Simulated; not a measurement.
# Run report: CH₈BNO, nudged elastic band (part 2 of 2)

Continued. System: CH₈BNO. Method: RKS B3LYP/6-31G*. It belongs to a series of runs on one base structure; here: band between the two ends.

Geometry of the input (Å):
```
B  -0.0172  0.2094  -0.0265
H  0.5019  -0.5119  0.8102
H  0.7333  0.5918  -0.9042
O  -1.3157  -0.1763  -0.5053
H  -1.6662  -0.8999  0.0284
N  -0.2857  1.6610  0.8406
H  -0.7900  2.2735  0.1972
C  0.9352  2.3221  1.3521
H  1.4402  1.6299  2.0290
H  1.5943  2.5188  0.5045
H  0.7106  3.2567  1.8754
H  -0.9351  1.4610  1.6029
```

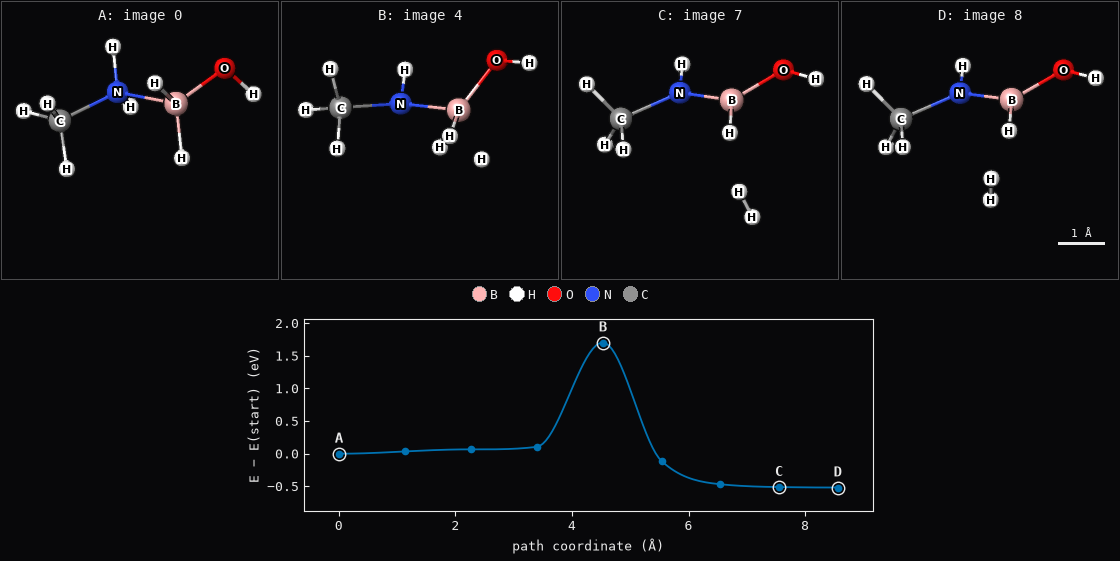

**Figure 1.** Images of the last band (counted from 0; ball-and-stick, seen at a tilt) above the energy along the path; the line is a cubic interpolation that uses the forces. The highest image is number 4, 1.704 eV above the start and 2.223 eV above the end (the climbing image); the end lies 0.518 eV below the start. The path is 8.56 Å long. The band converged in 15 iterations.

```
Total energy: -5380.23161545 eV, -197.7198650159 hartree
Atom 0 at    -0.240039     0.301005     0.260662 Å, force     0.037461    -0.011059     0.016068 eV/Å
Atom 1 at    -0.571033    -0.460408     1.473533 Å, force     0.001017    -0.001129    -0.002868 eV/Å
Atom 2 at     0.842157    -0.156679    -0.001861 Å, force    -0.004278     0.001209    -0.002581 eV/Å
Atom 3 at    -1.310168     0.255386    -0.634797 Å, force    -0.021548    -0.011639    -0.017102 eV/Å
Atom 4 at    -1.260862    -0.529233    -1.197176 Å, force    -0.002484     0.011620     0.005669 eV/Å
Atom 5 at    -0.170701     1.645867     1.063668 Å, force    -0.029254     0.019681    -0.001236 eV/Å
Atom 6 at    -1.038524     2.170376     0.979307 Å, force    -0.002384    -0.003177    -0.001248 eV/Å
Atom 7 at     1.022780     2.488348     1.032574 Å, force     0.020983     0.003619     0.008601 eV/Å
Atom 8 at     1.899282     1.877426     1.264126 Å, force    -0.006853    -0.004107     0.004110 eV/Å
Atom 9 at     1.179588     2.945123     0.044939 Å, force    -0.002272    -0.003097    -0.000766 eV/Å
Atom 10 at     0.955588     3.285070     1.781313 Å, force     0.002032    -0.000504    -0.005439 eV/Å
Atom 11 at    -0.402566     0.513917     1.737913 Å, force     0.007580    -0.001418    -0.003207 eV/Å
Dipole moment:     0.109217     0.214500     0.035813 e Å
this run last wrote the band of iteration 15 to [file]
```

### The last band as extended XYZ (Å, eV, eV/Å)
```
12
Properties=species:S:1:pos:R:3:forces:R:3 image=0 energy=-5381.93579
B    -0.0172    0.2094   -0.0265   -0.0054  -0.0157  -0.0134
H     0.5019   -0.5119    0.8102   -0.0035   0.0046  -0.0033
H     0.7333    0.5918   -0.9042   -0.0041  -0.0027   0.0029
O    -1.3157   -0.1763   -0.5053    0.0097  -0.0009   0.0096
H    -1.6662   -0.8999    0.0284    0.0047   0.0068  -0.0045
N    -0.2857    1.6610    0.8406    0.0109   0.0161   0.0083
H    -0.7900    2.2735    0.1972   -0.0013  -0.0044   0.0032
C     0.9352    2.3221    1.3521   -0.0012  -0.0066  -0.0015
H     1.4402    1.6299    2.0290   -0.0040   0.0052  -0.0031
H     1.5943    2.5188    0.5045   -0.0037  -0.0019   0.0037
H     0.7106    3.2567    1.8754    0.0015   0.0001  -0.0012
H    -0.9351    1.4610    1.6029   -0.0036  -0.0007  -0.0008
12
Properties=species:S:1:pos:R:3:forces:R:3 image=1 energy=-5381.90135
B    -0.0066    0.1188    0.0848    0.0031   0.0059   0.0019
H     0.1554   -0.7192    0.9546    0.0159   0.0050  -0.0017
H     0.9894    0.3976   -0.5508   -0.0068   0.0090  -0.0160
O    -1.1852   -0.0037   -0.7274   -0.0131  -0.0071   0.0023
H    -1.7873   -0.6584   -0.3541   -0.0018  -0.0117   0.0153
N    -0.2626    1.5773    0.9876   -0.0006   0.0007  -0.0085
H    -0.9391    2.0827    0.4125    0.0043   0.0068  -0.0118
C     0.9376    2.4032    1.2437    0.0027  -0.0020   0.0055
H     1.6640    1.8002    1.7921   -0.0043  -0.0069   0.0104
H     1.3742    2.6735    0.2813    0.0106  -0.0019   0.0073
H     0.7014    3.3070    1.8150    0.0016  -0.0020   0.0050
H    -0.7356    1.3571    1.8648   -0.0116   0.0041  -0.0099
12
Properties=species:S:1:pos:R:3:forces:R:3 image=2 energy=-5381.86923
B    -0.0358    0.0464    0.1956   -0.0118   0.0028  -0.0027
H    -0.2746   -0.8275    1.0101    0.0022  -0.0018   0.0024
H     1.1221    0.1181   -0.1576   -0.0029   0.0000  -0.0030
O    -0.9792    0.1947   -0.8796    0.0099   0.0015   0.0063
H    -1.7578   -0.3500   -0.7117    0.0009  -0.0004  -0.0027
N    -0.2234    1.5073    1.1372   -0.0004  -0.0017  -0.0006
H    -1.0423    1.9364    0.7027    0.0000  -0.0026  -0.0022
C     0.9221    2.4443    1.1151    0.0008   0.0036   0.0045
H     1.7875    1.9450    1.5542   -0.0005  -0.0003  -0.0023
H     1.1527    2.6767    0.0742   -0.0007   0.0002   0.0018
H     0.7090    3.3675    1.6653    0.0002  -0.0042  -0.0034
H    -0.4749    1.2773    2.0986    0.0023   0.0031   0.0020
12
Properties=species:S:1:pos:R:3:forces:R:3 image=3 energy=-5381.83002
B    -0.2027    0.0781    0.3535   -0.0082  -0.0388   0.0182
H    -0.6528   -0.7123    1.1774   -0.0122  -0.0513  -0.0658
H     0.9690   -0.1465    0.0877    0.0212   0.0079   0.0039
O    -1.0796    0.4104   -0.7554    0.0379   0.0306  -0.0174
H    -1.2597   -0.3917   -1.2627   -0.0157   0.0393  -0.0193
N    -0.1917    1.5100    1.2071    0.0128  -0.0419   0.0521
H    -1.0720    1.9646    0.9521    0.0002  -0.0345  -0.0045
C     0.9508    2.4348    1.0089   -0.0284  -0.0202  -0.0042
H     1.8705    1.8973    1.2427   -0.0010   0.0019  -0.0041
H     0.9781    2.7366   -0.0393   -0.0288  -0.0418  -0.0153
H     0.8627    3.3202    1.6476   -0.0027   0.0027  -0.0239
H    -0.2671    1.2346    2.1846    0.0248   0.1462   0.0803
12
Properties=species:S:1:pos:R:3:forces:R:3 image=4 energy=-5380.23141
B    -0.2400    0.3010    0.2607    0.0375  -0.0111   0.0161
H    -0.5710   -0.4604    1.4735    0.0010  -0.0011  -0.0029
H     0.8422   -0.1567   -0.0019   -0.0043   0.0012  -0.0026
O    -1.3102    0.2554   -0.6348   -0.0215  -0.0116  -0.0171
H    -1.2609   -0.5292   -1.1972   -0.0025   0.0116   0.0057
N    -0.1707    1.6459    1.0637   -0.0293   0.0197  -0.0012
H    -1.0385    2.1704    0.9793   -0.0024  -0.0032  -0.0012
C     1.0228    2.4883    1.0326    0.0210   0.0036   0.0086
H     1.8993    1.8774    1.2641   -0.0069  -0.0041   0.0041
H     1.1796    2.9451    0.0449   -0.0023  -0.0031  -0.0008
H     0.9556    3.2851    1.7813    0.0020  -0.0005  -0.0054
H    -0.4026    0.5139    1.7379    0.0076  -0.0014  -0.0032
12
Properties=species:S:1:pos:R:3:forces:R:3 image=5 energy=-5382.04691
B    -0.1729    0.5654   -0.0091    0.0607   0.2344  -0.2794
H    -0.7010   -0.6212    1.9994   -0.0978  -0.1756   0.4189
H     0.8265   -0.0969   -0.0971   -0.0062   0.0824  -0.1337
O    -1.3532    0.1844   -0.6010   -0.0381  -0.0235   0.0112
H    -1.2646   -0.6529   -1.0724    0.0060  -0.0594   0.0608
N    -0.1420    1.7733    0.7229    0.0029   0.0998  -0.2842
H    -1.0095    2.2887    0.8144    0.0196   0.0855  -0.1110
C     1.0652    2.5459    0.9507    0.0392   0.0509  -0.0325
H     1.8887    1.8833    1.2370   -0.0140  -0.0073  -0.0097
H     1.3659    3.0847    0.0425    0.1538   0.1539   0.0513
H     0.9281    3.2799    1.7519   -0.0259  -0.0358   0.0368
H    -0.5258    0.1016    2.0650   -0.1003  -0.4053   0.2715
12
Properties=species:S:1:pos:R:3:forces:R:3 image=6 energy=-5382.40379
B    -0.1447    0.5937   -0.1563    0.0093  -0.0063  -0.0318
H    -0.8503   -0.6831    2.6821   -0.0084  -0.0133   0.0645
H     0.8581   -0.0626   -0.2419    0.0044   0.0064  -0.0170
O    -1.3564    0.1320   -0.6215   -0.0205  -0.0009  -0.0124
H    -1.2804   -0.7611   -0.9789    0.0123  -0.0008   0.0044
N    -0.0963    1.8630    0.4426    0.0005   0.0186  -0.0264
H    -0.9542    2.4016    0.4854    0.0059   0.0125  -0.0253
C     1.0963    2.5790    0.8573    0.0088   0.0075  -0.0051
H     1.9169    1.8695    0.9950   -0.0023  -0.0044  -0.0193
H     1.4164    3.3232    0.1134    0.0053   0.0279   0.0183
H     0.9400    3.1021    1.8088   -0.0037  -0.0234   0.0162
H    -0.6400   -0.0212    2.4180   -0.0116  -0.0239   0.0339
12
Properties=species:S:1:pos:R:3:forces:R:3 image=7 energy=-5382.44724
B    -0.1161    0.5635   -0.3028    0.0011  -0.0018  -0.0033
H    -0.9036   -0.2861    3.3089    0.0000   0.0049   0.0079
H     0.8988   -0.0653   -0.4398    0.0012   0.0009  -0.0039
O    -1.3302    0.0877   -0.7497   -0.0038  -0.0009  -0.0029
H    -1.2381   -0.7845   -1.1518    0.0035   0.0022  -0.0022
N    -0.0776    1.8154    0.3318    0.0029   0.0020   0.0005
H    -0.9444    2.3336    0.4217   -0.0015  -0.0033  -0.0003
C     1.1003    2.5057    0.8233   -0.0015  -0.0021  -0.0011
H     1.9701    1.8533    0.7102    0.0007  -0.0004  -0.0026
H     1.2990    3.4322    0.2662   -0.0010   0.0023   0.0030
H     1.0090    2.7654    1.8866   -0.0004  -0.0051   0.0017
H    -0.7616    0.1152    2.6994   -0.0012   0.0011   0.0032
12
Properties=species:S:1:pos:R:3:forces:R:3 image=8 energy=-5382.45410
B    -0.0952    0.5259   -0.4418    0.0084   0.0039  -0.0017
H    -0.8621    0.2961    3.5472    0.0037   0.0054  -0.0254
H     0.9465   -0.0095   -0.7131   -0.0101   0.0058   0.0052
O    -1.3012    0.0369   -0.8957   -0.0060  -0.0039   0.0004
H    -1.1788   -0.7615   -1.4236    0.0021   0.0012  -0.0008
N    -0.0959    1.6806    0.3579    0.0049  -0.0010  -0.0021
H    -0.9852    2.1240    0.5598    0.0016  -0.0041  -0.0036
C     1.0651    2.3684    0.8920   -0.0001  -0.0005   0.0014
H     1.9658    1.8113    0.6202   -0.0043   0.0053   0.0029
H     1.1628    3.3863    0.4887   -0.0005  -0.0071   0.0036
H     1.0301    2.4409    1.9876    0.0040   0.0002  -0.0064
H    -0.7466    0.4367    2.8251   -0.0037  -0.0051   0.0264
```

### Results in brief

- outcome: converged
- highest image above the start: 1.704 eV
- highest image above the end: 2.223 eV
- wall time: 4 min
- peak memory: 0.17 GiB

### Notes

Whether the highest image is a saddle point, and of what order, was not checked.

Hardware used: one thread of Intel Xeon Platinum 8488C (Sapphire Rapids). The host was shared with other jobs. The program was a development build.
